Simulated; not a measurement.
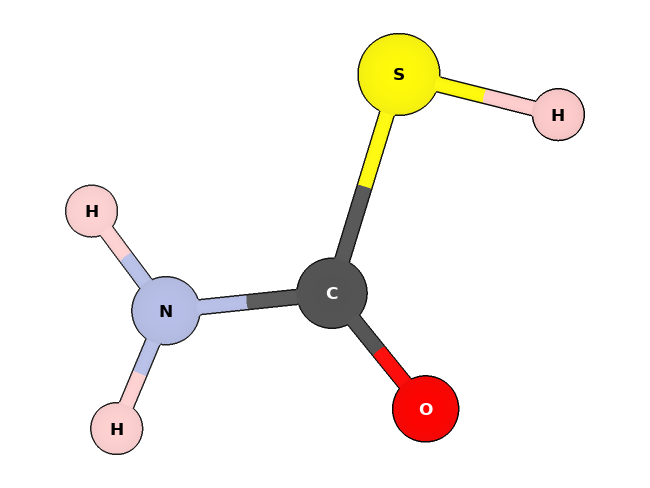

Rendered structure (ball-and-stick style). Every bond is drawn as one stick, whatever its order.

The geometry was computed by an optimisation with PBE0-D4/def2-TZVP.

> What is the molecular formula?

CH₃NOS, 7 atoms: 1 carbon, 3 hydrogen, 1 nitrogen, 1 oxygen and 1 sulfur.

> Which point group does it belong to?

Cs.

> How many bonds of each kind are drawn?

2 N–H, 1 C–O, 1 C–N, 1 S–H, 1 C–S. Sticks follow a distance rule.

The parts below concern this one geometry. Atoms keep their numbers from picture to picture.

### Geometry

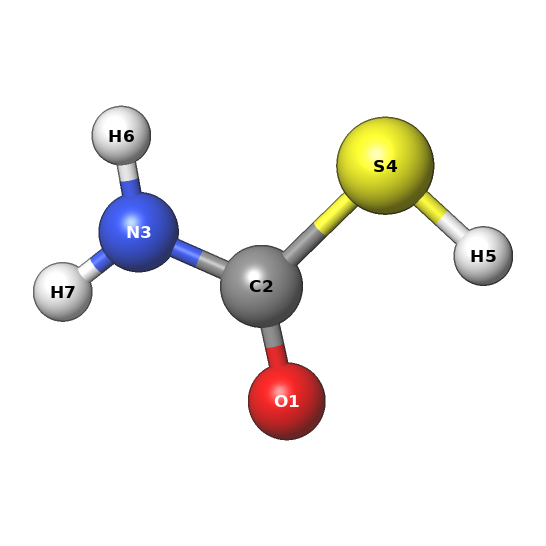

The atoms are numbered.

Which atoms are bonded, and how long are the bonds?

```tsv
bond	length (Å)
O1–C2	1.202
C2–N3	1.351
C2–S4	1.801
N3–H6	1.003
N3–H7	1.005
S4–H5	1.339
```

### Electronic properties

Level of theory: RKS PBE0-D4/def2-TZVPP.

> What is the dispersion correction?

−10.3 kJ/mol.

> Estimate the HOMO–LUMO gap.

7.67 eV.

> What is the HOMO energy (Kohn–Sham orbital)?

−7.69 eV.

### Dipole moment

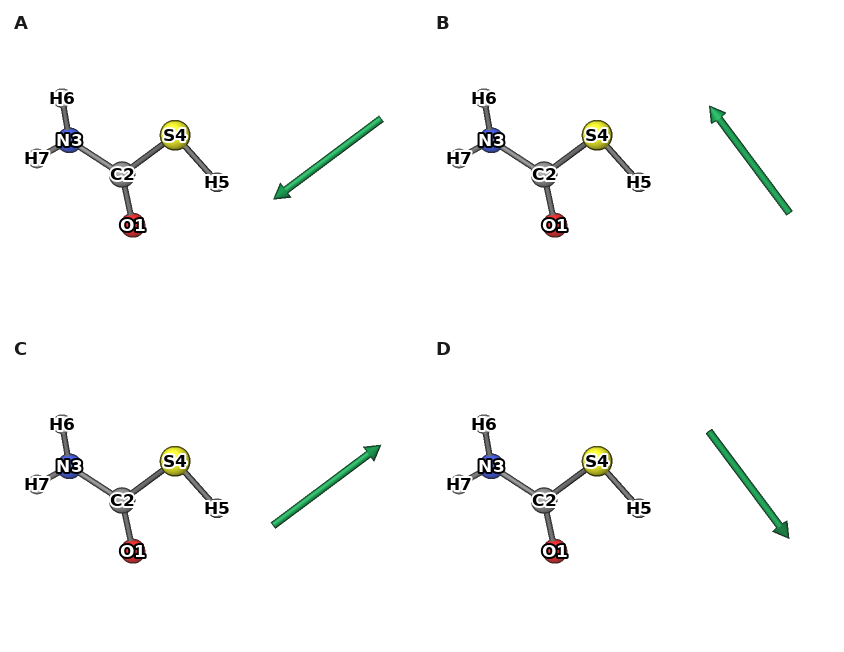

The same molecule four times, each with an arrow. Method: RKS PBE0-D4/def2-TZVP.

> Which arrow points along the dipole moment, from the negative to the positive end?

B. The dipole moment is 2.78 D; it points from the side of H5 to the side of H6 (the outermost atoms at the two ends).

### Charges

The questions are on Mulliken charges. Method: RKS PBE0-D4/def2-TZVP.

> Which atom carries the highest charge (most positive or least negative)?

C2 (0.29 e).

> And the lowest?

N3 (−0.43 e).

List the Mulliken charges.

```tsv
atom	value (e)
O1	−0.33
C2	0.29
N3	−0.43
S4	−0.22
H5	0.18
H6	0.26
H7	0.26
```

Mulliken values depend strongly on the basis set and can even reverse the polarity of a bond.

Wall times with 7 atoms in the input: PBE0-D4/def2-TZVPP, 1.4 s; PBE0-D4/def2-TZVP relaxation, 11 s; PBE0-D4/def2-TZVP vibrational analysis, 40 s. They ran on 4 threads (processor not recorded). This isn't a like-for-like benchmark. The program was a development build.
